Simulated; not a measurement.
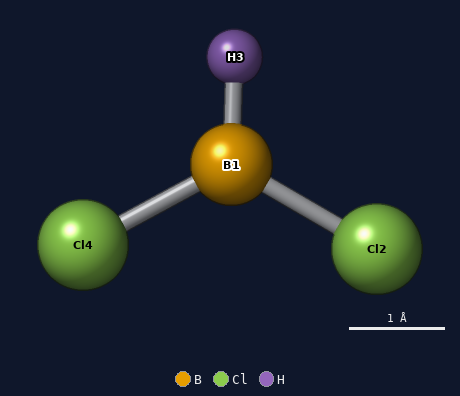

**Figure 1.** The input geometry (ball-and-stick view, seen at a tilt; atoms are numbered from 1 in the order of the input). Bond lengths as drawn: B–Cl 1.77 to 1.78 Å and B–H 1.14 Å.

## BHCl$_{2}$: molecular dynamics (part 1 of 2)

System: BHCl$_{2}$.
Method: RKS LDA/STO-3G.

One setting was made poor on purpose. It belongs to a series of runs on one base structure; here: dynamics from the last frame of an earlier run. Figures and captions count atoms from 1; the log counts them from 0 in places.

**Input**
```yaml
crystal:
  periodic: [false, false, false]
  atoms:
    - { symbol: B, position_ang: [-0.020794, 0.04558, 0.010672] }
    - { symbol: Cl, position_ang: [0.003929, -0.004019, 1.781406] }
    - { symbol: H, position_ang: [0.977037, -0.019171, -0.546165] }
    - { symbol: Cl, position_ang: [-1.548432, -0.004472, -0.894355] }
basis:
  gaussian: { orbitals: STO-3G }
hamiltonian:
  xc: lda
md:
  timestep: 2.0
  n_steps: 40
  ensemble: nvt_langevin
  temperature: 200.0
  initial_velocities: maxwell_boltzmann
  seed: 566636
  friction: 0.05
```

Run on 1 thread of Arm Neoverse V2, 24 GiB of memory available, shared host.

Launched with:
```bash
dft run input.yaml --threads 1 --pin off --max-ram 2048MiB --backend cpu --events-out ev --progress --plain --runs-dir out
```

**What the program printed**
```
Engine: dft, aarch64-unknown-linux-gnu
Functional definition: SPW92
  exchange = slater_x
  correlation = pw_c
308 factors; integrals over basis functions are off by at most 1.0e-5 eV
mean field evaluation 1: about -25365.6417 eV, gradient 2.0e1 eV
mean field evaluation 2: about -25359.9718 eV, gradient 4.7e1 eV
mean field evaluation 4: about -25367.3064 eV, gradient 3.8e-1 eV
mean field evaluation 8: about -25367.2816 eV, gradient 2.3e-3 eV
mean field -25367.28160205 eV, -932.2304043144 hartree, gradient 5.3e-5 eV, S^2 0.000000; 0 other end points of the search recorded, 0 dependent functions left out
the calculation of the forces begins
reference -25367.28161583 eV, -932.2304048208 hartree; 20, 20 occupied and 4, 4 virtual orbitals, 308 factors
md step     0: t =     0.00 fs  T =   150.0 K  F+E_penalty+E_count = -25367.28160205 eV  E_kin = 0.077556 eV  (19 SCF iters)
these checks for a lower state are left out or cut short: starts, cluster_reference, orbital_swaps, neighbouring_geometries, increment
308 factors; integrals over basis functions are off by at most 1.0e-5 eV
mean field evaluation 16: about -25367.2949 eV, gradient 3.0e-5 eV
mean field -25367.29489709 eV, -932.2308928979 hartree, gradient 4.5e-5 eV, S^2 0.000000; 0 other end points of the search recorded, 0 dependent functions left out
[... from here on the field's lines of each further geometry are left out, up to the last ...]
md step     1: t =     2.00 fs  T =   115.9 K  F+E_penalty+E_count = -25367.29489709 eV  E_kin = 0.059944 eV  (21 SCF iters)
md step     2: t =     4.00 fs  T =   100.3 K  F+E_penalty+E_count = -25367.29340520 eV  E_kin = 0.051847 eV  (21 SCF iters)
md step     3: t =     6.00 fs  T =   124.2 K  F+E_penalty+E_count = -25367.28212474 eV  E_kin = 0.064218 eV  (19 SCF iters)
md step     4: t =     8.00 fs  T =   155.3 K  F+E_penalty+E_count = -25367.29895171 eV  E_kin = 0.080320 eV  (21 SCF iters)
md step     5: t =    10.00 fs  T =   166.6 K  F+E_penalty+E_count = -25367.29148191 eV  E_kin = 0.086120 eV  (20 SCF iters)
md step     6: t =    12.00 fs  T =   155.5 K  F+E_penalty+E_count = -25367.29181964 eV  E_kin = 0.080396 eV  (20 SCF iters)
md step     7: t =    14.00 fs  T =   183.2 K  F+E_penalty+E_count = -25367.31217140 eV  E_kin = 0.094742 eV  (18 SCF iters)
md step     8: t =    16.00 fs  T =   153.7 K  F+E_penalty+E_count = -25367.26971454 eV  E_kin = 0.079467 eV  (21 SCF iters)
md step     9: t =    18.00 fs  T =    99.2 K  F+E_penalty+E_count = -25367.25914470 eV  E_kin = 0.051300 eV  (20 SCF iters)
md step    10: t =    20.00 fs  T =   159.2 K  F+E_penalty+E_count = -25367.27004612 eV  E_kin = 0.082313 eV  (18 SCF iters)
md step    11: t =    22.00 fs  T =   116.2 K  F+E_penalty+E_count = -25367.20328179 eV  E_kin = 0.060098 eV  (19 SCF iters)
md step    12: t =    24.00 fs  T =   261.0 K  F+E_penalty+E_count = -25367.28542263 eV  E_kin = 0.134950 eV  (19 SCF iters)
md step    13: t =    26.00 fs  T =   183.8 K  F+E_penalty+E_count = -25367.22482141 eV  E_kin = 0.095054 eV  (20 SCF iters)
md step    14: t =    28.00 fs  T =   232.5 K  F+E_penalty+E_count = -25367.22284596 eV  E_kin = 0.120221 eV  (21 SCF iters)
md step    15: t =    30.00 fs  T =   268.5 K  F+E_penalty+E_count = -25367.28342785 eV  E_kin = 0.138802 eV  (19 SCF iters)
md step    16: t =    32.00 fs  T =   260.4 K  F+E_penalty+E_count = -25367.25442486 eV  E_kin = 0.134658 eV  (19 SCF iters)
md step    17: t =    34.00 fs  T =   326.9 K  F+E_penalty+E_count = -25367.28027570 eV  E_kin = 0.169028 eV  (19 SCF iters)
md step    18: t =    36.00 fs  T =   226.1 K  F+E_penalty+E_count = -25367.25897708 eV  E_kin = 0.116895 eV  (19 SCF iters)
md step    19: t =    38.00 fs  T =   163.1 K  F+E_penalty+E_count = -25367.24995188 eV  E_kin = 0.084336 eV  (20 SCF iters)
md step    20: t =    40.00 fs  T =   150.8 K  F+E_penalty+E_count = -25367.29475146 eV  E_kin = 0.077986 eV  (19 SCF iters)
md step    21: t =    42.00 fs  T =   188.7 K  F+E_penalty+E_count = -25367.28652530 eV  E_kin = 0.097556 eV  (18 SCF iters)
md step    22: t =    44.00 fs  T =   205.7 K  F+E_penalty+E_count = -25367.28675175 eV  E_kin = 0.106365 eV  (19 SCF iters)
md step    23: t =    46.00 fs  T =   138.0 K  F+E_penalty+E_count = -25367.27029675 eV  E_kin = 0.071356 eV  (19 SCF iters)
md step    24: t =    48.00 fs  T =   144.9 K  F+E_penalty+E_count = -25367.25307870 eV  E_kin = 0.074910 eV  (19 SCF iters)
md step    25: t =    50.00 fs  T =   128.9 K  F+E_penalty+E_count = -25367.26928121 eV  E_kin = 0.066643 eV  (21 SCF iters)
md step    26: t =    52.00 fs  T =   142.7 K  F+E_penalty+E_count = -25367.27161986 eV  E_kin = 0.073794 eV  (20 SCF iters)
md step    27: t =    54.00 fs  T =   168.0 K  F+E_penalty+E_count = -25367.30077543 eV  E_kin = 0.086865 eV  (19 SCF iters)
md step    28: t =    56.00 fs  T =   166.5 K  F+E_penalty+E_count = -25367.29667362 eV  E_kin = 0.086107 eV  (21 SCF iters)
md step    29: t =    58.00 fs  T =   139.0 K  F+E_penalty+E_count = -25367.29579502 eV  E_kin = 0.071866 eV  (21 SCF iters)
md step    30: t =    60.00 fs  T =   138.5 K  F+E_penalty+E_count = -25367.30010346 eV  E_kin = 0.071630 eV  (19 SCF iters)
md step    31: t =    62.00 fs  T =   146.4 K  F+E_penalty+E_count = -25367.27371103 eV  E_kin = 0.075687 eV  (19 SCF iters)
md step    32: t =    64.00 fs  T =   142.7 K  F+E_penalty+E_count = -25367.27672378 eV  E_kin = 0.073780 eV  (19 SCF iters)
md step    33: t =    66.00 fs  T =   151.0 K  F+E_penalty+E_count = -25367.26280938 eV  E_kin = 0.078074 eV  (21 SCF iters)
md step    34: t =    68.00 fs  T =   143.8 K  F+E_penalty+E_count = -25367.26820021 eV  E_kin = 0.074336 eV  (19 SCF iters)
md step    35: t =    70.00 fs  T =   116.4 K  F+E_penalty+E_count = -25367.28745144 eV  E_kin = 0.060167 eV  (18 SCF iters)
md step    36: t =    72.00 fs  T =    98.4 K  F+E_penalty+E_count = -25367.27585968 eV  E_kin = 0.050873 eV  (19 SCF iters)
md step    37: t =    74.00 fs  T =    93.4 K  F+E_penalty+E_count = -25367.28734751 eV  E_kin = 0.048304 eV  (18 SCF iters)
md step    38: t =    76.00 fs  T =    76.4 K  F+E_penalty+E_count = -25367.29136732 eV  E_kin = 0.039478 eV  (19 SCF iters)
md step    39: t =    78.00 fs  T =    54.3 K  F+E_penalty+E_count = -25367.29121859 eV  E_kin = 0.028053 eV  (19 SCF iters)
the calculation of the forces begins
reference -25367.28452448 eV, -932.2305117114 hartree; 20, 20 occupied and 4, 4 virtual orbitals, 308 factors
308 factors; integrals over basis functions are off by at most 1.0e-5 eV
mean field -25367.28451053 eV, -932.2305111989 hartree, gradient 5.1e-5 eV, S^2 0.000000; 1 other end points of the search recorded, 0 dependent functions left out
the calculation of the forces begins
reference -25367.28452448 eV, -932.2305117114 hartree; 20, 20 occupied and 4, 4 virtual orbitals, 308 factors
md step    40: t =    80.00 fs  T =    78.4 K  F+E_penalty+E_count = -25367.28451053 eV  E_kin = 0.040523 eV  (20 SCF iters)
```

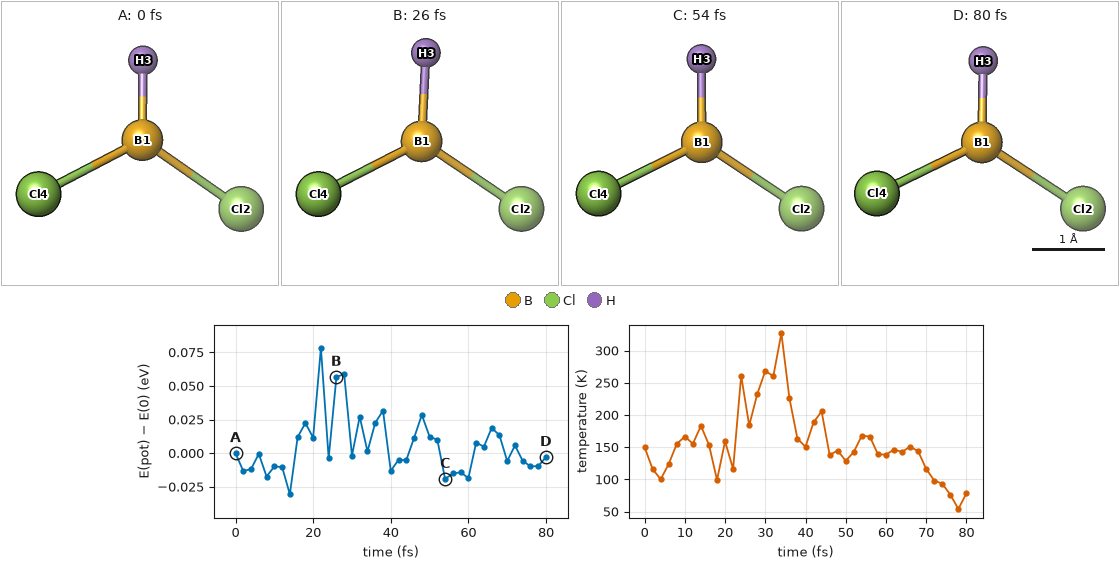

**Figure 2.** Frames of the molecular dynamics (ball-and-stick, seen at a tilt) above the curves, on which the letters mark them. The trajectory kept here has 41 frames over 80 fs. The temperature starts at 150 K, ranges from 54 to 327 K and averages 134 K over the second half. The potential energy ends 0.003 eV below its first value. After an unweighted best fit of the last frame on the first, the root-mean-square displacement is 0.03 Å.

```
Total energy: -25367.28452448 eV, -932.2305117114 hartree
Atom 0 at    -0.118450    -0.205214    -0.064980 Å, force    -0.533259    -0.130778     0.528029 eV/Å
Atom 1 at     0.040921    -0.069930     1.703240 Å, force    -0.302598     0.091252    -0.725884 eV/Å
Atom 2 at     0.823179    -0.551318    -0.652945 Å, force     0.369176    -0.006207    -0.305866 eV/Å
Atom 3 at    -1.635643     0.026253    -0.955987 Å, force     0.466682     0.045733     0.503721 eV/Å
Dipole moment:     0.114786    -0.020316    -0.081392 e Å
```

**Trajectory as extended XYZ (Å, eV, eV/Å), 41 frames, from step=0 to step=40**
```
4
Properties=species:S:1:pos:R:3:forces:R:3 step=0 time_fs=0.0 energy=-25367.28160 temperature=150.0
B    -0.0208    0.0456    0.0107   -1.3433  -0.4268   0.7229
Cl    0.0039   -0.0040    1.7814   -0.0899   0.1432  -0.4480
H     0.9770   -0.0192   -0.5462    0.9096   0.1382  -0.6132
Cl   -1.5484   -0.0045   -0.8944    0.5236   0.1454   0.3382
4
Properties=species:S:1:pos:R:3:forces:R:3 step=1 time_fs=2.0 energy=-25367.29490 temperature=115.9
B    -0.0127    0.0401    0.0085   -1.0245  -0.3899   0.3051
Cl    0.0058   -0.0053    1.7765   -0.0522   0.1201  -0.3702
H     0.9999   -0.0132   -0.5592    0.3640   0.1434  -0.3254
Cl   -1.5543   -0.0025   -0.8888    0.7127   0.1264   0.3905
4
Properties=species:S:1:pos:R:3:forces:R:3 step=2 time_fs=4.0 energy=-25367.29341 temperature=100.3
B    -0.0085    0.0318    0.0079   -0.2901  -0.3200  -0.2870
Cl    0.0061   -0.0084    1.7729   -0.0325   0.0889  -0.2793
H     1.0334   -0.0050   -0.5741   -0.5187   0.1353   0.1446
Cl   -1.5591    0.0003   -0.8856    0.8413   0.0957   0.4217
4
Properties=species:S:1:pos:R:3:forces:R:3 step=3 time_fs=6.0 energy=-25367.28213 temperature=124.2
B    -0.0085    0.0227    0.0049    0.1546  -0.1759  -0.4995
Cl    0.0063   -0.0137    1.7696   -0.0279   0.0500  -0.2499
H     1.0527    0.0133   -0.5806   -0.9758   0.0723   0.3581
Cl   -1.5621    0.0038   -0.8827    0.8492   0.0536   0.3914
4
Properties=species:S:1:pos:R:3:forces:R:3 step=4 time_fs=8.0 energy=-25367.29895 temperature=155.3
B    -0.0107    0.0118   -0.0012   -0.1936  -0.0129  -0.0761
Cl    0.0061   -0.0196    1.7663   -0.0310   0.0081  -0.2956
H     1.0390    0.0320   -0.5686   -0.5498  -0.0022   0.0615
Cl   -1.5643    0.0079   -0.8788    0.7744   0.0070   0.3102
4
Properties=species:S:1:pos:R:3:forces:R:3 step=5 time_fs=10.0 energy=-25367.29148 temperature=166.6
B    -0.0135   -0.0010   -0.0051   -1.4131   0.0932   0.6994
Cl    0.0056   -0.0242    1.7632   -0.0255  -0.0347  -0.3115
H     0.9949    0.0416   -0.5519    0.7382  -0.0187  -0.6459
Cl   -1.5668    0.0135   -0.8752    0.7003  -0.0398   0.2580
4
Properties=species:S:1:pos:R:3:forces:R:3 step=6 time_fs=12.0 energy=-25367.29182 temperature=155.5
B    -0.0237   -0.0118   -0.0036   -1.4196   0.1920   0.7111
Cl    0.0066   -0.0267    1.7602   -0.0221  -0.0700  -0.2105
H     0.9699    0.0466   -0.5639    0.9468  -0.0455  -0.6958
Cl   -1.5694    0.0191   -0.8723    0.4950  -0.0765   0.1952
4
Properties=species:S:1:pos:R:3:forces:R:3 step=7 time_fs=14.0 energy=-25367.31217 temperature=183.2
B    -0.0382   -0.0232    0.0006    0.0842   0.3747  -0.2209
Cl    0.0078   -0.0289    1.7579   -0.0045  -0.1006  -0.0671
H     0.9754    0.0520   -0.6123   -0.2626  -0.1677   0.1723
Cl   -1.5723    0.0226   -0.8694    0.1829  -0.1064   0.1158
4
Properties=species:S:1:pos:R:3:forces:R:3 step=8 time_fs=16.0 energy=-25367.26971 temperature=153.7
B    -0.0476   -0.0359    0.0085    0.9305   0.5670  -1.1714
Cl    0.0090   -0.0318    1.7562    0.0317  -0.1307   0.1465
H     0.9723    0.0593   -0.6620   -1.0015  -0.2952   0.8833
Cl   -1.5765    0.0241   -0.8677    0.0393  -0.1411   0.1417
4
Properties=species:S:1:pos:R:3:forces:R:3 step=9 time_fs=18.0 energy=-25367.25914 temperature=99.2
B    -0.0510   -0.0460    0.0153    0.6282   0.6769  -1.4455
Cl    0.0094   -0.0339    1.7569    0.0608  -0.1556   0.2692
H     0.9428    0.0662   -0.6806   -0.7644  -0.3440   0.9330
Cl   -1.5820    0.0239   -0.8672    0.0755  -0.1773   0.2432
4
Properties=species:S:1:pos:R:3:forces:R:3 step=10 time_fs=20.0 energy=-25367.27005 temperature=159.2
B    -0.0516   -0.0532    0.0118   -1.0350   0.5651  -0.2667
Cl    0.0094   -0.0356    1.7592    0.0619  -0.1683   0.0610
H     0.8828    0.0578   -0.6575    0.8337  -0.2003  -0.1055
Cl   -1.5871    0.0234   -0.8693    0.1394  -0.1965   0.3112
4
Properties=species:S:1:pos:R:3:forces:R:3 step=11 time_fs=22.0 energy=-25367.20328 temperature=116.2
B    -0.0537   -0.0609    0.0046   -2.4634   0.4446   0.8976
Cl    0.0090   -0.0369    1.7591    0.0372  -0.1754  -0.1619
H     0.8490    0.0419   -0.6343    2.2023  -0.0644  -1.0899
Cl   -1.5924    0.0224   -0.8749    0.2240  -0.2048   0.3541
```

Timing: the LDA/STO-3G dynamics run behind this (4 atoms in its input) took 14 s on one thread of Arm Neoverse V2. The machine was shared, so the time is rough. The program was a development build.
